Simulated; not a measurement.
# States layer by layer in Pt(311)

The density of states of Pt(311), projected onto the atoms of each layer (PBEsol, 22 × 14 k-points in the plane). Symbols along the top name the layers, the dashed line is the Fermi level. The brightest or darkest 1 % of values share one colour.

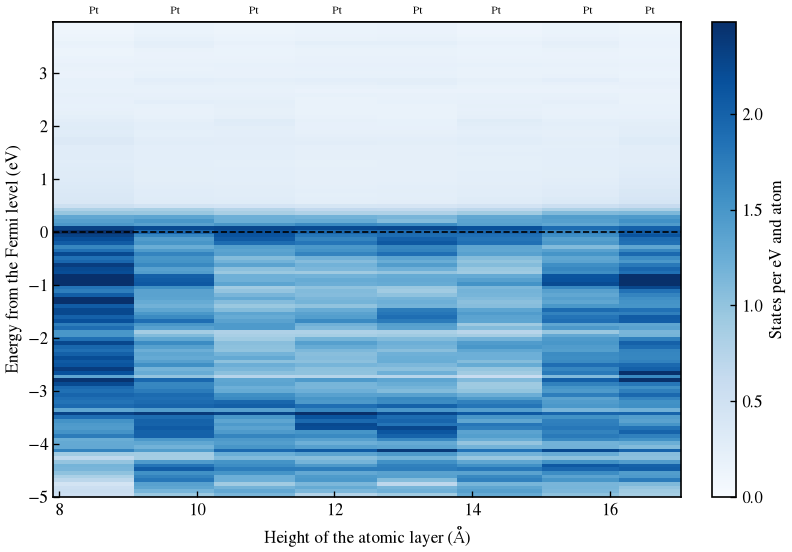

Within 1 eV of the Fermi level the lowest layer holds 1.57 states per eV and atom, the topmost 1.42 and the middle one 1.13. Spin–orbit coupling is left out.

Unless a measurement is named, the values are calculated.

Measured cost: 4 min on 4 threads of Arm Neoverse V1, shared host (SCF and DOS, PBEsol, Pt, 8 atoms, k-mesh 22×14×1, cutoff 420 eV).
